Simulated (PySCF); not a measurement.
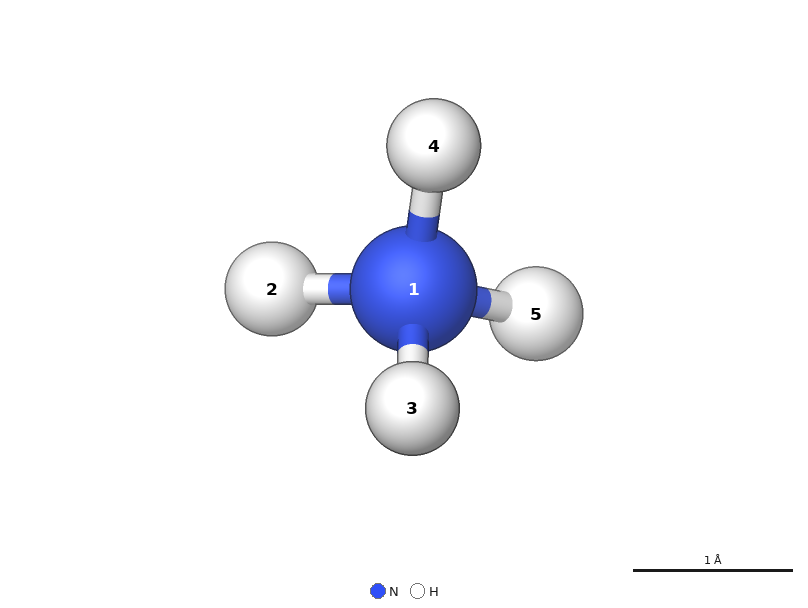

The view is orthographic, and the bar gives the scale. The species has charge +1 and is a spin singlet. The geometry was computed by an optimisation with GFN2-xTB. No frequency run is at hand to confirm it as a minimum.

Reconstruct the coordinates (Å) as seen: x to the right, y up, z towards the viewer, origin at the mean of the atomic positions.

```xyz
5
NH4
N    0.00   0.00   0.00
H   -0.89   0.00  -0.51
H   -0.01  -0.75   0.70
H    0.13   0.91   0.47
H    0.77  -0.15  -0.66
```

Run time: the TDDFT B3LYP/def2-SVPD run behind this (5 atoms in its input) took 1.6 s on one thread (processor not recorded).
